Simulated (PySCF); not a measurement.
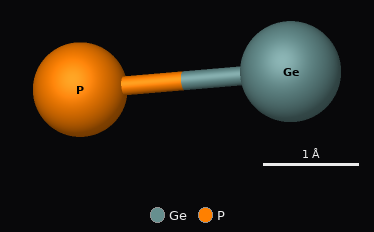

Figure 1. The structure as given in the input (ball-and-stick view, seen at a tilt). Sticks mark near contacts.

# Single-point calculation, with input and output: GeP

- system: GeP, multiplicity 2
- method: UHF/lanl2dz (PySCF 2.14.0)

Some settings of this run were made unusual or wrong on purpose.

### Output
```
PySCF version 2.14.0

[INPUT] verbose = 4
[INPUT] num. atoms = 2
[INPUT] num. electrons = 9
[INPUT] charge = 0
[INPUT] spin (= nelec alpha-beta = 2S) = 1
[INPUT] symmetry False subgroup None
[INPUT] Mole.unit = angstrom
[INPUT] Symbol           X                Y                Z      unit          X                Y                Z       unit  Magmom
[INPUT]  1 Ge     0.000000000000   0.000000000000   0.000000000000 AA    0.000000000000   0.000000000000   0.000000000000 Bohr   0.0
[INPUT]  2 P      0.000000000000   0.000000000000   2.336000000000 AA    0.000000000000   0.000000000000   4.414400226984 Bohr   0.0

nuclear repulsion = 4.53062680582192
number of shells = 8
number of NR pGTOs = 24
number of NR cGTOs = 16
basis = lanl2dz
ecp = {'Ge': 'lanl2dz', 'P': 'lanl2dz'}

******** <class 'pyscf.df.df_jk.DFUHF'> ********
method = DFUHF
initial guess = minao
damping factor = 0
level_shift factor = 0
DIIS = <class 'pyscf.scf.diis.CDIIS'>
diis_start_cycle = 1
diis_space = 8
diis_damp = 0
SCF conv_tol = 1e-09
SCF conv_tol_grad = None
SCF max_cycles = 50
direct_scf = False
number electrons alpha = 5  beta = 4
Set gradient conv threshold to 3.16228e-05
******** <class 'pyscf.df.df.DF'> ********
auxbasis = def2-universal-jkfit
init E= 3.95879311313692
  alpha nocc = 5  HOMO = 0.23692325100541  LUMO = 0.518507960859275
  beta  nocc = 4  HOMO = 0.0439247690328305  LUMO = 0.23692325100541

WARN: HOMO 0.23692325100541 >= LUMO 0.23692325100541

cycle= 1 E= -10.625214135992  delta_E= -14.6  |g|= 0.723  |ddm|=  7.1
  alpha nocc = 5  HOMO = -0.202469390112604  LUMO = 0.00225313164626768

WARN: beta  nocc = 4  HOMO -0.153169193408413 >= LUMO -0.153169193408413

WARN: HOMO -0.153169193408413 >= LUMO -0.153169193408413

cycle= 2 E= -9.247263218476  delta_E= 1.38  |g|= 1.35  |ddm|= 5.43
  alpha nocc = 5  HOMO = -0.0845262903220537  LUMO = 0.181444292603038
  beta  nocc = 4  HOMO = -0.078512213789749  LUMO = -0.0549991943575022
  HOMO = -0.0785122137897  LUMO = -0.0549991943575  gap/eV = 0.63982
cycle= 3 E= -11.6143645448358  delta_E= -2.37  |g|= 0.12  |ddm|= 3.26
  alpha nocc = 5  HOMO = -0.10424116197428  LUMO = 0.298596273880234
  beta  nocc = 4  HOMO = -0.0918989945988297  LUMO = 0.153122692805236
  HOMO = -0.0918989945988  LUMO = 0.153122692805  gap/eV = 6.66738
cycle= 4 E= -11.6407474710192  delta_E= -0.0264  |g|= 0.0376  |ddm|= 0.231
  alpha nocc = 5  HOMO = -0.107958689830959  LUMO = 0.290648879143959
  beta  nocc = 4  HOMO = -0.0899703390062859  LUMO = 0.151264971510885
  HOMO = -0.0899703390063  LUMO = 0.151264971511  gap/eV = 6.56435
cycle= 5 E= -11.6449273071169  delta_E= -0.00418  |g|= 0.00974  |ddm|= 0.15
  alpha nocc = 5  HOMO = -0.105662589228173  LUMO = 0.289367989109096
  beta  nocc = 4  HOMO = -0.0867068282423756  LUMO = 0.151619526575286
  HOMO = -0.0867068282424  LUMO = 0.151619526575  gap/eV = 6.48519
cycle= 6 E= -11.6452572343913  delta_E= -0.00033  |g|= 0.00288  |ddm|= 0.0705
  alpha nocc = 5  HOMO = -0.106936272674809  LUMO = 0.288065681197999
  beta  nocc = 4  HOMO = -0.0872149222145959  LUMO = 0.151439338841278
  HOMO = -0.0872149222146  LUMO = 0.151439338841  gap/eV = 6.49411
cycle= 7 E= -11.6452886050811  delta_E= -3.14e-05  |g|= 0.000994  |ddm|= 0.0287
  alpha nocc = 5  HOMO = -0.107001005533088  LUMO = 0.288220887564222
  beta  nocc = 4  HOMO = -0.0869272771970249  LUMO = 0.151797680495478
  HOMO = -0.086927277197  LUMO = 0.151797680495  gap/eV = 6.49604
cycle= 8 E= -11.6452928442505  delta_E= -4.24e-06  |g|= 0.000559  |ddm|= 0.00966
  alpha nocc = 5  HOMO = -0.107081402737456  LUMO = 0.288021292087479
  beta  nocc = 4  HOMO = -0.0868270193183185  LUMO = 0.151745037988116
  HOMO = -0.0868270193183  LUMO = 0.151745037988  gap/eV = 6.49188
cycle= 9 E= -11.6452946777224  delta_E= -1.83e-06  |g|= 0.000262  |ddm|= 0.00814
  alpha nocc = 5  HOMO = -0.10713961253289  LUMO = 0.287852397261123
  beta  nocc = 4  HOMO = -0.0867884856788989  LUMO = 0.151768547330571
  HOMO = -0.0867884856789  LUMO = 0.151768547331  gap/eV = 6.49147
cycle= 10 E= -11.6452951045105  delta_E= -4.27e-07  |g|= 7.8e-05  |ddm|= 0.0052
  alpha nocc = 5  HOMO = -0.107145627741219  LUMO = 0.287822079719508
  beta  nocc = 4  HOMO = -0.086799435551298  LUMO = 0.151773941223603
  HOMO = -0.0867994355513  LUMO = 0.151773941224  gap/eV = 6.49191
cycle= 11 E= -11.6452951356828  delta_E= -3.12e-08  |g|= 2.23e-05  |ddm|= 0.00137
  alpha nocc = 5  HOMO = -0.107141454336973  LUMO = 0.287810484905669
  beta  nocc = 4  HOMO = -0.0868037182141937  LUMO = 0.151775175505757
  HOMO = -0.0868037182142  LUMO = 0.151775175506  gap/eV = 6.49206
cycle= 12 E= -11.6452951380065  delta_E= -2.32e-09  |g|= 4.76e-06  |ddm|= 0.000279
  alpha nocc = 5  HOMO = -0.1071407724534  LUMO = 0.287806948820715
  beta  nocc = 4  HOMO = -0.0868050861714109  LUMO = 0.151774424808246
  HOMO = -0.0868050861714  LUMO = 0.151774424808  gap/eV = 6.49208
cycle= 13 E= -11.6452951381006  delta_E= -9.41e-11  |g|= 1.11e-06  |ddm|= 4.36e-05
  alpha nocc = 5  HOMO = -0.107140578984137  LUMO = 0.287807167306735
  beta  nocc = 4  HOMO = -0.0868050598594107  LUMO = 0.151774512790267
  HOMO = -0.0868050598594  LUMO = 0.15177451279  gap/eV = 6.49208
```

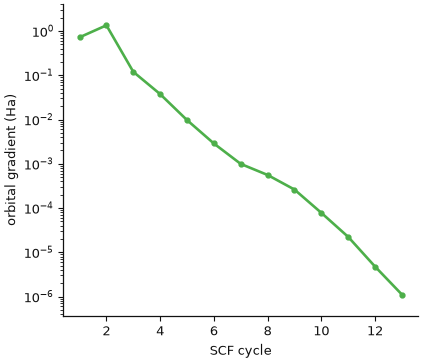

Figure 2. Convergence of the self-consistent field: orbital gradient against the SCF cycle. The residual falls almost steadily, with no more than small rises.

```
Extra cycle  E= -11.645295138104  delta_E= -3.42e-12  |g|= 5.75e-07  |ddm|= 4.73e-06
converged SCF energy = -11.645295138104  <S^2> = 0.7551061  2S+1 = 2.0050996
Dipole moment(X, Y, Z, Debye):  0.00000,  0.00000, 43.67642
orbital energies (hartree): [array([-0.1844, -0.1417, -0.1071,  0.2892,  0.295 ,  0.3005]), array([-0.3915, -0.1624, -0.0868,  0.1518,  0.2878,  0.2968])]
```

This output came from the following input.

### Input
```python
from pyscf import gto, scf

mol = gto.M(
    atom='Ge 0 0 0; P 0 0 2.336',
    basis='lanl2dz',
    ecp={'Ge': 'lanl2dz', 'P': 'lanl2dz'},
    charge=0,
    spin=1,
    verbose=4,
)
mf = scf.UHF(mol)
mf = mf.density_fit(auxbasis='def2-universal-jkfit')
field = 0.2  # electric field along z, atomic units
h = mf.get_hcore() + field*mol.intor('int1e_r')[2]
mf.get_hcore = lambda *args: h
e_nuc = mol.energy_nuc() - field*mol.atom_charges() @ mol.atom_coords()[:, 2]
mf.energy_nuc = lambda *args: e_nuc
mf.kernel()
mf.dip_moment()
print('orbital energies (hartree):', [e[max(0, n-3):n+3].round(4) for e, n in zip(mf.mo_energy, mol.nelec)])
```

Command:
```bash
OMP_NUM_THREADS=1 python input.py
```

### What the run reported

- outcome: converged
- SCF energy: −11.645295 hartree
- ⟨S²⟩: 0.755
- dipole moment: 43.68 D
- hardware: 1 CPU thread, shared host

### What went wrong

Some settings of this run were drawn to be unusual or wrong. It converged; results that depend on the unusual settings are not reference values.

Timing: the PySCF run behind this (2 atoms in its input) took 0.48 s of wall time on one thread of Intel Xeon 6975P-C. The machine was shared, so the time is rough.
